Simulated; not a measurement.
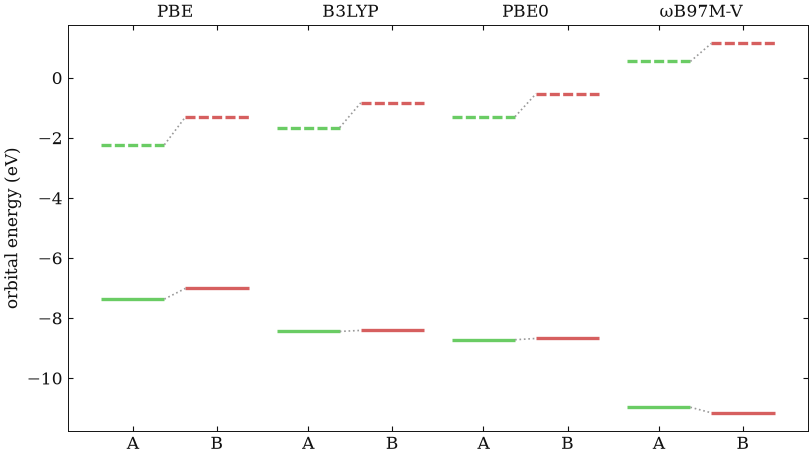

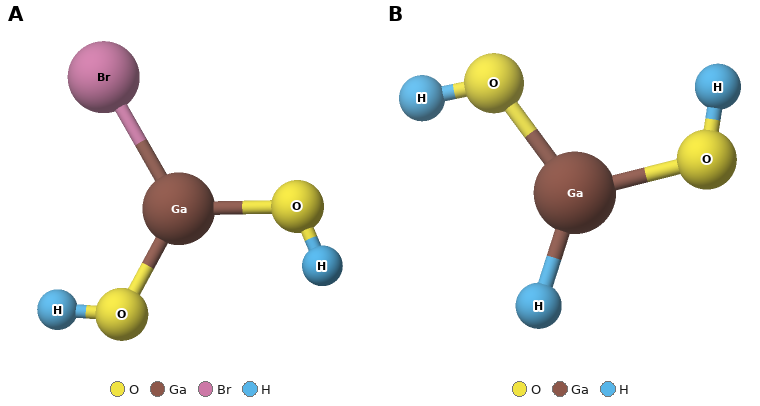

One change: A, GaH₂O₂Br (SMILES [OH][Ga]([OH])[Br]), becomes B, GaH₃O₂ (SMILES [OH][GaH][OH]). Br on Ga is replaced by H. HOMO (solid) and LUMO (dashed) computed in def2-TZVPP at PBE0-D4/def2-TZVP geometries, both minima by their frequencies, gas phase. Empty levels above zero depend strongly on the basis.

> What does the change do to HOMO and LUMO?

PBE: the HOMO rises by 0.36 eV, the LUMO rises by 0.93 eV, and the separation goes from 5.14 to 5.71 eV. B3LYP: the HOMO rises by 0.03 eV, the LUMO rises by 0.82 eV, and the separation goes from 6.79 to 7.58 eV. PBE0: the HOMO rises by 0.04 eV, the LUMO rises by 0.77 eV, and the separation goes from 7.43 to 8.15 eV. ωB97M-V: the HOMO falls by 0.19 eV, the LUMO rises by 0.60 eV, and the separation goes from 11.51 to 12.30 eV.

> Do the functionals agree on the effect?

Not on every direction; the HOMO shift lies between −0.19 and 0.36 eV and the LUMO shift between 0.60 and 0.93 eV, while the separations themselves differ by up to 6.6 eV between functionals.
